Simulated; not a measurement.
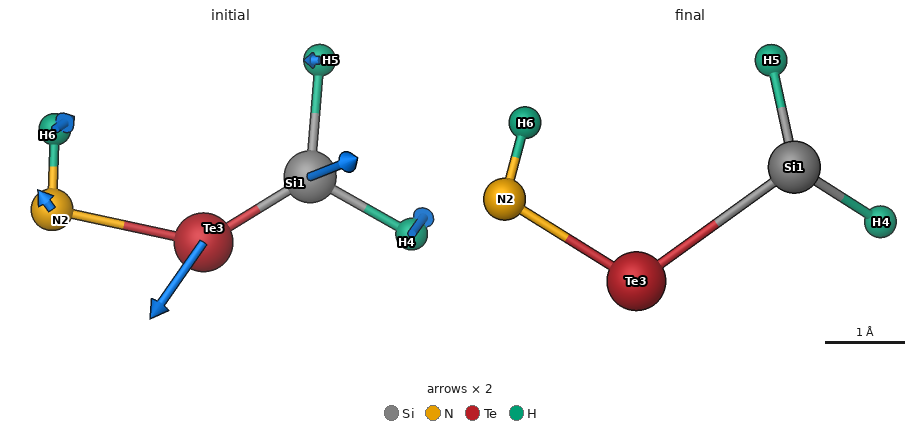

The structure of SiNH₃Te before (left) and after (right) a relaxation, at one scale. The blue arrows give the displacements, magnified 2 times.

The picture is a ball-and-stick view, seen at a tilt.

All numbers below come from RKS PBE-D4/def2-SVP. Set-up: force threshold 0.03 eV/Å; at most 250 steps.

Describe what moved and what it gained.

The energy falls by 1460.1 kJ/mol in 12 accepted moves (17 points after the start). Largest force component: 42 eV/Å at the start, 0.019 eV/Å at the end. The line search rejected the trial steps at points 5, 11, 13, 14, 16 of the run, counted from 0. The atom that moves furthest after the best rigid fit is Te3 (0.61 Å). Largest moves by element: Te 0.61 Å, Si 0.54 Å, H 0.38 Å, N 0.16 Å. Some distances before and after: Si1–Te3 1.593 → 2.472 Å, Si1–H4 1.476 → 1.515 Å, Si1–H5 1.486 → 1.513 Å, N2–H6 1.020 → 1.045 Å. Among the angles between lasting bonds that change: Si1–Te3–N2 136.3° → 112.2°, Te3–Si1–H5 126.5° → 109.8°, Te3–Si1–H4 119.0° → 106.3°. Among other motions, groups turn about N2–Te3 by about 20°. Cost: 21 s on 2 threads of Arm Neoverse V2 (shared host).
